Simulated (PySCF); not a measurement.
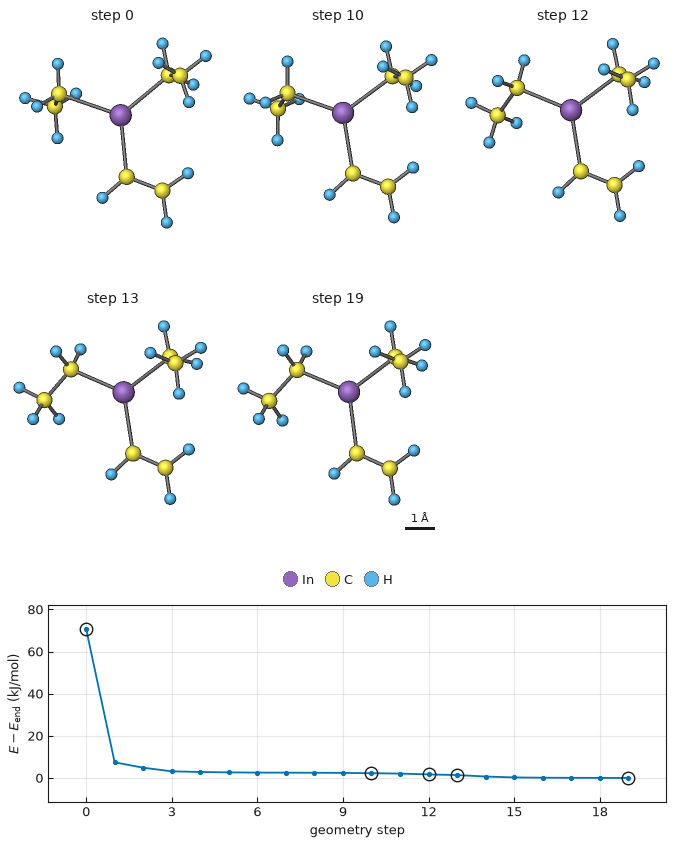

Frames of a relaxation of C$_{6}$H$_{13}$In, marked on the history of the run. A ball-and-stick model, seen at a tilt.

The start comes from GFN2-xTB. Its atoms were then displaced at random by about 0.03 Å.

Method: PBE0-D3(BJ)/def2-SVP geometry optimisation, gas phase in PySCF. 

> What happens along the run?

After 19 geometry steps the energy has fallen by 70.7 kJ/mol. The atom that moves furthest after the best rigid fit is an H atom (1.70 Å). By element the largest moves are H 1.70 Å, C 0.73 Å, In 0.44 Å. Near-neighbour distances that change, for instance: C–In 2.402 → 2.182 Å, C–H 1.030 → 1.102 Å, C–H 1.166 → 1.104 Å, C–H 1.054 → 1.104 Å. Bond angles that change, for instance: C–In–C 121.8° → 115.0°, In–C–C 108.6° → 114.8°, In–C–H 114.7° → 109.1°. Among other motions, groups turn about C–In by about 75°. The run took 16 min on 1 thread of AMD EPYC, on a shared host. From step 0 to 10: H atoms move most (0.23 Å), energy −68.5 kJ/mol. From step 10 to 12: H atoms move most (0.87 Å), energy −0.57 kJ/mol. From step 12 to 13: H atoms move most (0.59 Å), energy −0.31 kJ/mol. From step 13 to 19: an H atom moves most (0.13 Å), energy −1.39 kJ/mol.

| step | E − E(0), kJ/mol |
| --- | --- |
| 0 | 0.00 |
| 1 | -63.32 |
| 2 | -65.86 |
| 3 | -67.59 |
| 4 | -67.90 |
| 5 | -68.09 |
| 6 | -68.19 |
| 7 | -68.22 |
| 8 | -68.26 |
| 9 | -68.33 |
| 10 | -68.48 |
| 11 | -68.66 |
| 12 | -69.05 |
| 13 | -69.36 |
| 14 | -70.04 |
| 15 | -70.49 |
| 16 | -70.61 |
| 17 | -70.67 |
| 18 | -70.71 |
| 19 | -70.74 |
